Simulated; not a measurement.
**Run report: SiH$_{2}$ClF, nudged elastic band**

System: SiH$_{2}$ClF.
Method: RKS CAM-B3LYP-D4/def2-SVP.

It belongs to a series of runs on one base structure; here: band between the two ends. Figures and captions count atoms from 1; the log counts them from 0 in places.

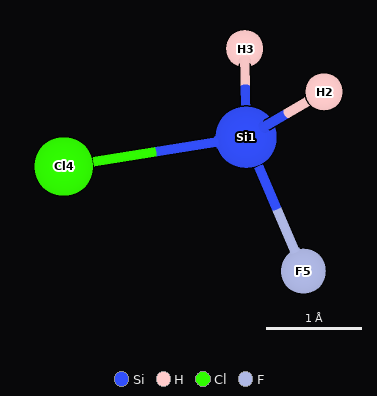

The input geometry (ball-and-stick view, seen at a tilt; atoms are numbered from 1 in the order of the input).

**Key numbers**

- outcome: converged
- highest image above the start: 3.585 eV
- highest image above the end: 1.884 eV
- hardware: 1 thread of AMD EPYC (Zen 3), 32 GiB of memory available, shared host
- wall time: 6.5 min
- peak memory: 0.14 GiB

Whether the highest image is a saddle point, and of what order, was not checked.

**Input file**
```yaml
crystal:
  periodic: [false, false, false]
  atoms:
    - { symbol: Si, position_ang: [0.251053, 0.02386, 0.17765] }
    - { symbol: H, position_ang: [0.201862, 0.021554, 1.652806] }
    - { symbol: H, position_ang: [1.625535, 0.021599, -0.360219] }
    - { symbol: Cl, position_ang: [-0.743681, 1.670495, -0.52582] }
    - { symbol: F, position_ang: [-0.504769, -1.296809, -0.356919] }
basis:
  gaussian: { orbitals: def2-SVP }
hamiltonian:
  xc: cam_b3lyp
  dispersion: d4
neb:
  order_check: false
  images: 5
  f_tol: 0.05
  max_iterations: 60
  optimiser: lbfgs
  climbing: immediate
  final_atoms:
    - { symbol: Si, position_ang: [-0.18866921, 0.10723256, -1.33291157] }
    - { symbol: H, position_ang: [1.37934687, 0.36551515, 1.42474268] }
    - { symbol: H, position_ang: [1.55731166, -0.36971869, 1.32049966] }
    - { symbol: Cl, position_ang: [-1.21062171, 1.57137493, -0.24488563] }
    - { symbol: F, position_ang: [-0.70736761, -1.23370495, -0.57994714] }
  initial_path:
    images:
      - { positions_ang: [[0.251053, 0.02386, 0.17765], [0.201862, 0.021554, 1.652806], [1.625535, 0.021599, -0.360219], [-0.743681, 1.670495, -0.52582], [-0.504769, -1.296809, -0.356919]] }
      - { positions_ang: [[0.16733394, 0.01600424, 0.11840916], [0.46767622, 0.01370743, 1.54364362], [1.61122278, 0.01373851, -0.07320788], [-0.82954361, 1.69371662, -0.58651809], [-0.58668934, -1.2964678, -0.41482881]] }
      - { positions_ang: [[0.08361489, 0.00814847, 0.05916832], [0.73349045, 0.00586086, 1.43448123], [1.59691056, 0.00587802, 0.21380325], [-0.91540623, 1.71693824, -0.64721618], [-0.66860967, -1.2961266, -0.47273862]] }
      - { positions_ang: [[-0.00010417, 0.00029271, -7.252e-05], [0.99930467, -0.0019857, 1.32531885], [1.58259834, -0.00198247, 0.50081437], [-1.00126884, 1.74015986, -0.70791426], [-0.75053001, -1.2957854, -0.53064844]] }
      - { positions_ang: [[-0.06295918, 0.03593933, -0.44435221], [1.12598541, 0.12051458, 1.35846013], [1.57416945, -0.12456121, 0.7740428], [-1.07105313, 1.68389822, -0.55357139], [-0.73614255, -1.27509192, -0.54708134]] }
      - { positions_ang: [[-0.12581419, 0.07158594, -0.88863189], [1.25266614, 0.24301486, 1.39160141], [1.56574055, -0.24713995, 1.04727123], [-1.14083742, 1.62763657, -0.39922851], [-0.72175508, -1.25439843, -0.56351424]] }
      - { positions_ang: [[-0.18866921, 0.10723256, -1.33291157], [1.37934687, 0.36551515, 1.42474268], [1.55731166, -0.36971869, 1.32049966], [-1.21062171, 1.57137493, -0.24488563], [-0.70736761, -1.23370495, -0.57994714]] }
```

Run as:
```bash
dft run input.yaml --threads 1 --pin off --max-ram 2048MiB --backend cpu --events-out ev --progress --plain --runs-dir out
```

**What the program printed**
```
Engine: dft, x86_64-unknown-linux-gnu
Functional definition: CAM-B3LYP
  parameter alpha = 0.19
  parameter beta = 0.46
  parameter omega = 0.33/bohr
  parameter ac = 0.81
  exchange = (1 - alpha - beta)*b88_x + beta*b88_x_sr(omega) + alpha*exact_x + beta*exact_x_lr(omega)
  correlation = (1 - ac)*vwn5_c + ac*lyp_c
590 factors; integrals over basis functions are off by at most 4.3e-4 eV
213 factors; integrals over basis functions are off by at most 1.1e-6 eV
mean field evaluation 1: about -23142.2030 eV, gradient 3.0e1 eV
mean field evaluation 2: about -23141.4375 eV, gradient 3.9e1 eV
mean field evaluation 4: about -23143.6644 eV, gradient 7.3e-1 eV
mean field evaluation 8: about -23143.6683 eV, gradient 3.1e-3 eV
mean field -23143.66827231 eV, -850.5141216656 hartree, gradient 2.1e-5 eV, S^2 0.000000; 0 other end points of the search recorded, 0 dependent functions left out
the calculation of the forces begins
reference -23143.66836778 eV, -850.5141251741 hartree; 21, 21 occupied and 39, 39 virtual orbitals, 590 factors
594 factors; integrals over basis functions are off by at most 3.9e-4 eV
213 factors; integrals over basis functions are off by at most 3.0e-6 eV
mean field evaluation 16: about -23138.4714 eV, gradient 4.8e1 eV
mean field -23141.96330779 eV, -850.4514653750 hartree, gradient 4.3e-5 eV, S^2 0.000000; 0 other end points of the search recorded, 0 dependent functions left out
[... from here on the field's lines of each further geometry are left out, up to the last ...]
NEB iter   1: max|band force component| = 6.973e0 eV/Å  barrier→ = 5.0614 eV  barrier← = 3.3601 eV  CI = image 3  Δτ_max = 0.1123 Å  (168 SCF iters)
NEB iter   2: max|band force component| = 4.907e0 eV/Å  barrier→ = 5.0912 eV  barrier← = 3.3899 eV  CI = image 3  Δτ_max = 0.1125 Å  (149 SCF iters)
NEB iter   3: max|band force component| = 3.557e0 eV/Å  barrier→ = 4.9469 eV  barrier← = 3.2456 eV  CI = image 3  Δτ_max = 0.2000 Å  (149 SCF iters)
NEB iter   4: max|band force component| = 2.099e0 eV/Å  barrier→ = 4.0330 eV  barrier← = 2.3317 eV  CI = image 3  Δτ_max = 0.1478 Å  (147 SCF iters)
NEB iter   5: max|band force component| = 1.648e0 eV/Å  barrier→ = 3.5450 eV  barrier← = 1.8437 eV  CI = image 3  Δτ_max = 0.1869 Å  (141 SCF iters)
NEB iter   6: max|band force component| = 3.060e0 eV/Å  barrier→ = 3.5151 eV  barrier← = 1.8138 eV  CI = image 3  Δτ_max = 0.0496 Å  (139 SCF iters)
NEB iter   7: max|band force component| = 2.569e0 eV/Å  barrier→ = 3.5766 eV  barrier← = 1.8753 eV  CI = image 3  Δτ_max = 0.1098 Å  (128 SCF iters)
NEB iter   8: max|band force component| = 2.423e0 eV/Å  barrier→ = 3.7622 eV  barrier← = 2.0609 eV  CI = image 3  Δτ_max = 0.1296 Å  (133 SCF iters)
NEB iter   9: max|band force component| = 2.785e0 eV/Å  barrier→ = 3.4959 eV  barrier← = 1.7946 eV  CI = image 3  Δτ_max = 0.0448 Å  (136 SCF iters)
NEB iter  10: max|band force component| = 1.207e0 eV/Å  barrier→ = 3.5013 eV  barrier← = 1.8000 eV  CI = image 3  Δτ_max = 0.0477 Å  (127 SCF iters)
NEB iter  11: max|band force component| = 1.143e0 eV/Å  barrier→ = 3.5880 eV  barrier← = 1.8867 eV  CI = image 3  Δτ_max = 0.0581 Å  (132 SCF iters)
NEB iter  12: max|band force component| = 1.342e0 eV/Å  barrier→ = 3.6358 eV  barrier← = 1.9345 eV  CI = image 3  Δτ_max = 0.0217 Å  (130 SCF iters)
NEB iter  13: max|band force component| = 5.992e-1 eV/Å  barrier→ = 3.6191 eV  barrier← = 1.9178 eV  CI = image 3  Δτ_max = 0.0188 Å  (123 SCF iters)
NEB iter  14: max|band force component| = 6.426e-1 eV/Å  barrier→ = 3.6038 eV  barrier← = 1.9025 eV  CI = image 3  Δτ_max = 0.0111 Å  (127 SCF iters)
NEB iter  15: max|band force component| = 3.047e-1 eV/Å  barrier→ = 3.6011 eV  barrier← = 1.8998 eV  CI = image 3  Δτ_max = 0.0151 Å  (119 SCF iters)
NEB iter  16: max|band force component| = 6.006e-1 eV/Å  barrier→ = 3.5970 eV  barrier← = 1.8957 eV  CI = image 3  Δτ_max = 0.0096 Å  (125 SCF iters)
NEB iter  17: max|band force component| = 2.754e-1 eV/Å  barrier→ = 3.5959 eV  barrier← = 1.8946 eV  CI = image 3  Δτ_max = 0.0079 Å  (118 SCF iters)
NEB iter  18: max|band force component| = 4.043e-1 eV/Å  barrier→ = 3.5943 eV  barrier← = 1.8930 eV  CI = image 3  Δτ_max = 0.0075 Å  (120 SCF iters)
NEB iter  19: max|band force component| = 2.535e-1 eV/Å  barrier→ = 3.5934 eV  barrier← = 1.8921 eV  CI = image 3  Δτ_max = 0.0124 Å  (110 SCF iters)
NEB iter  20: max|band force component| = 4.790e-1 eV/Å  barrier→ = 3.5912 eV  barrier← = 1.8899 eV  CI = image 3  Δτ_max = 0.0078 Å  (120 SCF iters)
NEB iter  21: max|band force component| = 2.163e-1 eV/Å  barrier→ = 3.5906 eV  barrier← = 1.8893 eV  CI = image 3  Δτ_max = 0.0060 Å  (109 SCF iters)
NEB iter  22: max|band force component| = 2.921e-1 eV/Å  barrier→ = 3.5898 eV  barrier← = 1.8885 eV  CI = image 3  Δτ_max = 0.0055 Å  (110 SCF iters)
NEB iter  23: max|band force component| = 1.959e-1 eV/Å  barrier→ = 3.5894 eV  barrier← = 1.8881 eV  CI = image 3  Δτ_max = 0.0101 Å  (108 SCF iters)
NEB iter  24: max|band force component| = 3.797e-1 eV/Å  barrier→ = 3.5883 eV  barrier← = 1.8870 eV  CI = image 3  Δτ_max = 0.0064 Å  (122 SCF iters)
NEB iter  25: max|band force component| = 1.668e-1 eV/Å  barrier→ = 3.5879 eV  barrier← = 1.8866 eV  CI = image 3  Δτ_max = 0.0044 Å  (108 SCF iters)
NEB iter  26: max|band force component| = 2.163e-1 eV/Å  barrier→ = 3.5876 eV  barrier← = 1.8863 eV  CI = image 3  Δτ_max = 0.0042 Å  (106 SCF iters)
NEB iter  27: max|band force component| = 1.516e-1 eV/Å  barrier→ = 3.5873 eV  barrier← = 1.8860 eV  CI = image 3  Δτ_max = 0.0082 Å  (105 SCF iters)
NEB iter  28: max|band force component| = 3.007e-1 eV/Å  barrier→ = 3.5867 eV  barrier← = 1.8854 eV  CI = image 3  Δτ_max = 0.0052 Å  (122 SCF iters)
NEB iter  29: max|band force component| = 1.284e-1 eV/Å  barrier→ = 3.5866 eV  barrier← = 1.8853 eV  CI = image 3  Δτ_max = 0.0032 Å  (104 SCF iters)
NEB iter  30: max|band force component| = 1.612e-1 eV/Å  barrier→ = 3.5864 eV  barrier← = 1.8851 eV  CI = image 3  Δτ_max = 0.0031 Å  (106 SCF iters)
NEB iter  31: max|band force component| = 1.168e-1 eV/Å  barrier→ = 3.5863 eV  barrier← = 1.8850 eV  CI = image 3  Δτ_max = 0.0066 Å  (103 SCF iters)
NEB iter  32: max|band force component| = 2.390e-1 eV/Å  barrier→ = 3.5860 eV  barrier← = 1.8847 eV  CI = image 3  Δτ_max = 0.0042 Å  (115 SCF iters)
NEB iter  33: max|band force component| = 9.821e-2 eV/Å  barrier→ = 3.5859 eV  barrier← = 1.8846 eV  CI = image 3  Δτ_max = 0.0024 Å  (104 SCF iters)
NEB iter  34: max|band force component| = 1.219e-1 eV/Å  barrier→ = 3.5858 eV  barrier← = 1.8845 eV  CI = image 3  Δτ_max = 0.0024 Å  (100 SCF iters)
NEB iter  35: max|band force component| = 8.946e-2 eV/Å  barrier→ = 3.5857 eV  barrier← = 1.8844 eV  CI = image 3  Δτ_max = 0.0053 Å  (101 SCF iters)
NEB iter  36: max|band force component| = 1.915e-1 eV/Å  barrier→ = 3.5856 eV  barrier← = 1.8843 eV  CI = image 3  Δτ_max = 0.0034 Å  (112 SCF iters)
NEB iter  37: max|band force component| = 7.681e-2 eV/Å  barrier→ = 3.5855 eV  barrier← = 1.8842 eV  CI = image 3  Δτ_max = 0.0018 Å  (103 SCF iters)
NEB iter  38: max|band force component| = 9.379e-2 eV/Å  barrier→ = 3.5855 eV  barrier← = 1.8842 eV  CI = image 3  Δτ_max = 0.0019 Å  (100 SCF iters)
NEB iter  39: max|band force component| = 7.344e-2 eV/Å  barrier→ = 3.5855 eV  barrier← = 1.8842 eV  CI = image 3  Δτ_max = 0.0042 Å  (100 SCF iters)
NEB iter  40: max|band force component| = 1.554e-1 eV/Å  barrier→ = 3.5854 eV  barrier← = 1.8841 eV  CI = image 3  Δτ_max = 0.0028 Å  (111 SCF iters)
NEB iter  41: max|band force component| = 6.725e-2 eV/Å  barrier→ = 3.5854 eV  barrier← = 1.8841 eV  CI = image 3  Δτ_max = 0.0014 Å  (102 SCF iters)
NEB iter  42: max|band force component| = 7.374e-2 eV/Å  barrier→ = 3.5853 eV  barrier← = 1.8840 eV  CI = image 3  Δτ_max = 0.0015 Å  (98 SCF iters)
NEB iter  43: max|band force component| = 6.441e-2 eV/Å  barrier→ = 3.5853 eV  barrier← = 1.8840 eV  CI = image 3  Δτ_max = 0.0036 Å  (100 SCF iters)
NEB iter  44: max|band force component| = 1.281e-1 eV/Å  barrier→ = 3.5853 eV  barrier← = 1.8840 eV  CI = image 3  Δτ_max = 0.0024 Å  (110 SCF iters)
NEB iter  45: max|band force component| = 5.904e-2 eV/Å  barrier→ = 3.5853 eV  barrier← = 1.8840 eV  CI = image 3  Δτ_max = 0.0012 Å  (102 SCF iters)
NEB iter  46: max|band force component| = 5.941e-2 eV/Å  barrier→ = 3.5852 eV  barrier← = 1.8840 eV  CI = image 3  Δτ_max = 0.0012 Å  (98 SCF iters)
NEB iter  47: max|band force component| = 5.667e-2 eV/Å  barrier→ = 3.5852 eV  barrier← = 1.8839 eV  CI = image 3  Δτ_max = 0.0033 Å  (97 SCF iters)
NEB iter  48: max|band force component| = 1.076e-1 eV/Å  barrier→ = 3.5852 eV  barrier← = 1.8839 eV  CI = image 3  Δτ_max = 0.0020 Å  (104 SCF iters)
NEB iter  49: max|band force component| = 5.207e-2 eV/Å  barrier→ = 3.5852 eV  barrier← = 1.8839 eV  CI = image 3  Δτ_max = 0.0010 Å  (97 SCF iters)
NEB iter  50: max|band force component| = 5.148e-2 eV/Å  barrier→ = 3.5852 eV  barrier← = 1.8839 eV  CI = image 3  Δτ_max = 0.0243 Å  (96 SCF iters)
NEB iter  51: max|band force component| = 1.715e-1 eV/Å  barrier→ = 3.5852 eV  barrier← = 1.8839 eV  CI = image 3  Δτ_max = 0.0032 Å  (123 SCF iters)
NEB iter  52: max|band force component| = 5.075e-2 eV/Å  barrier→ = 3.5852 eV  barrier← = 1.8839 eV  CI = image 3  Δτ_max = 0.0006 Å  (99 SCF iters)
the calculation of the forces begins
reference -23141.92236574 eV, -850.4499607824 hartree; 21, 21 occupied and 39, 39 virtual orbitals, 594 factors
592 factors; integrals over basis functions are off by at most 1.1e-3 eV
213 factors; integrals over basis functions are off by at most 9.9e-7 eV
mean field evaluation 1440: about -23138.5189 eV, gradient 3.0e1 eV
mean field -23140.07644413 eV, -850.3821244146 hartree, gradient 1.9e-5 eV, S^2 0.000000; 1 other end points of the search recorded, 0 dependent functions left out
the calculation of the forces begins
reference -23140.07654121 eV, -850.3821279823 hartree; 21, 21 occupied and 39, 39 virtual orbitals, 592 factors
NEB iter  53: max|band force component| = 3.175e-2 eV/Å  barrier→ = 3.5852 eV  barrier← = 1.8839 eV  CI = image 3  Δτ_max = 0.0000 Å  (216 SCF iters)
```

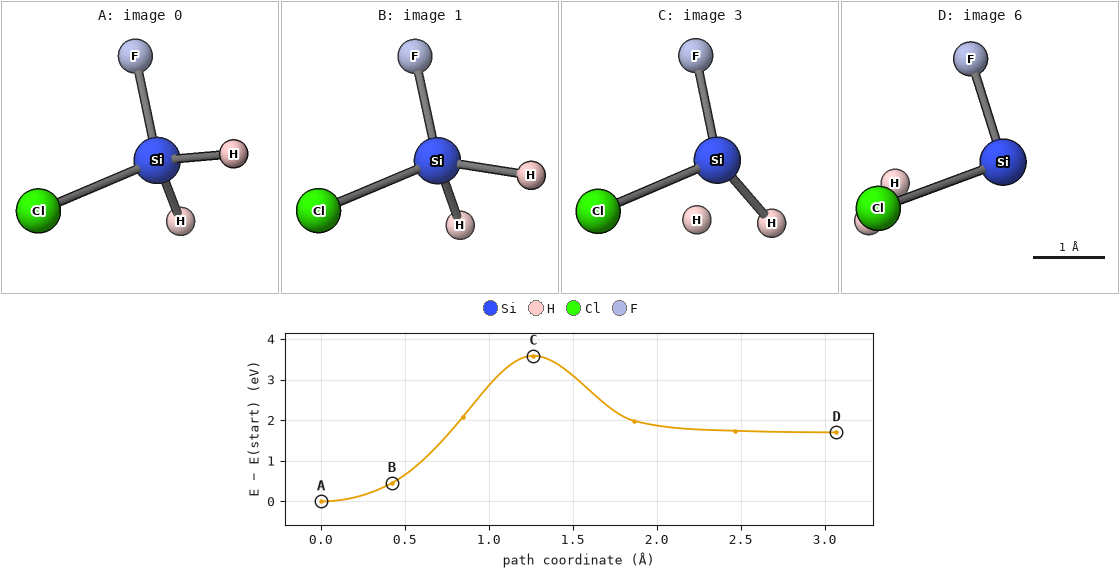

Images of the last band (counted from 0; ball-and-stick, seen at a tilt) above the energy along the path; the line is a cubic interpolation that uses the forces. The highest image is number 3, 3.585 eV above the start and 1.884 eV above the end (the climbing image); the end lies 1.701 eV above the start. The path is 3.07 Å long. The band converged in 53 iterations.

```
Total energy: -23140.15633331 eV, -850.3850602879 hartree
Atom 0 at     0.263795    -0.009296    -0.410392 Å, force     0.000676     0.000801     0.001567 eV/Å
Atom 1 at     0.658547     0.107388     1.266515 Å, force     0.002294     0.002109     0.002067 eV/Å
Atom 2 at     1.502789    -0.048938     0.423773 Å, force     0.000566    -0.002840    -0.000173 eV/Å
Atom 3 at    -0.889846     1.692011    -0.401728 Å, force    -0.002387    -0.001558    -0.001130 eV/Å
Atom 4 at    -0.705285    -1.300466    -0.290669 Å, force    -0.001150     0.001487    -0.002330 eV/Å
Dipole moment:     0.315925     0.038858     0.011817 e Å
this run last wrote the band of iteration 53 to [file]
```

**The last band as extended XYZ (Å, eV, eV/Å)**
```
5
Properties=species:S:1:pos:R:3:forces:R:3 image=0 energy=-23143.74141
Si    0.2511    0.0239    0.1777   -0.0288  -0.0176  -0.0204
H     0.2019    0.0216    1.6528   -0.0058  -0.0012   0.0177
H     1.6255    0.0216   -0.3602    0.0147  -0.0012  -0.0114
Cl   -0.7437    1.6705   -0.5258    0.0035  -0.0034   0.0024
F    -0.5048   -1.2968   -0.3569    0.0164   0.0236   0.0116
5
Properties=species:S:1:pos:R:3:forces:R:3 image=1 energy=-23143.28950
Si    0.2232    0.0209    0.0638   -0.0298   0.0321   1.1105
H     0.3755    0.0791    1.5016   -0.8340  -0.1036   0.9371
H     1.6796   -0.0355   -0.0790    0.2589   0.0155  -1.5172
Cl   -0.8554    1.6667   -0.4957    0.2831  -0.0751  -0.3401
F    -0.5929   -1.2905   -0.4031    0.3218   0.1312  -0.1902
5
Properties=species:S:1:pos:R:3:forces:R:3 image=2 energy=-23141.67046
Si    0.2320    0.0140   -0.1336   -0.4838   0.1956   3.4489
H     0.5057    0.0991    1.3396   -1.7197  -0.0001   0.8336
H     1.6309   -0.0494    0.2162    1.6165  -0.1948  -2.7713
Cl   -0.8860    1.6860   -0.4562    0.2494   0.0276  -0.7734
F    -0.6526   -1.3090   -0.3784    0.3375  -0.0283  -0.7379
5
Properties=species:S:1:pos:R:3:forces:R:3 image=3 energy=-23140.15624
Si    0.2638   -0.0093   -0.4104    0.0007   0.0008   0.0016
H     0.6585    0.1074    1.2665    0.0023   0.0021   0.0021
H     1.5028   -0.0489    0.4238    0.0006  -0.0028  -0.0002
Cl   -0.8898    1.6920   -0.4017   -0.0024  -0.0016  -0.0011
F    -0.7053   -1.3005   -0.2907   -0.0011   0.0015  -0.0023
5
Properties=species:S:1:pos:R:3:forces:R:3 image=4 energy=-23141.75671
Si    0.1941   -0.0190   -0.8470   -0.1587  -0.0609  -0.9206
H     0.8637    0.0764    1.2741    0.4520  -0.0144   0.0152
H     1.4396   -0.0083    0.7510   -0.1358   0.0296   0.6925
Cl   -0.9660    1.6495   -0.3063   -0.0804  -0.0643   0.1028
F    -0.7014   -1.2579   -0.2843   -0.0772   0.1100   0.1102
5
Properties=species:S:1:pos:R:3:forces:R:3 image=5 energy=-23142.00225
Si    0.0015    0.0396   -1.1064   -0.0688   0.0011  -0.0925
H     1.1051    0.2028    1.4293    0.0297   0.0246   0.0328
H     1.5988   -0.1830    0.9942    0.0590  -0.0222   0.0821
Cl   -1.1170    1.6122   -0.2914   -0.0070  -0.0078  -0.0012
F    -0.7584   -1.2309   -0.4382   -0.0129   0.0043  -0.0213
5
Properties=species:S:1:pos:R:3:forces:R:3 image=6 energy=-23142.04011
Si   -0.1887    0.1072   -1.3329   -0.0013   0.0295  -0.0004
H     1.3793    0.3655    1.4247    0.0070  -0.0207  -0.0046
H     1.5573   -0.3697    1.3205   -0.0065   0.0205   0.0046
Cl   -1.2106    1.5714   -0.2449    0.0078  -0.0141  -0.0091
F    -0.7074   -1.2337   -0.5799   -0.0070  -0.0153   0.0094
```
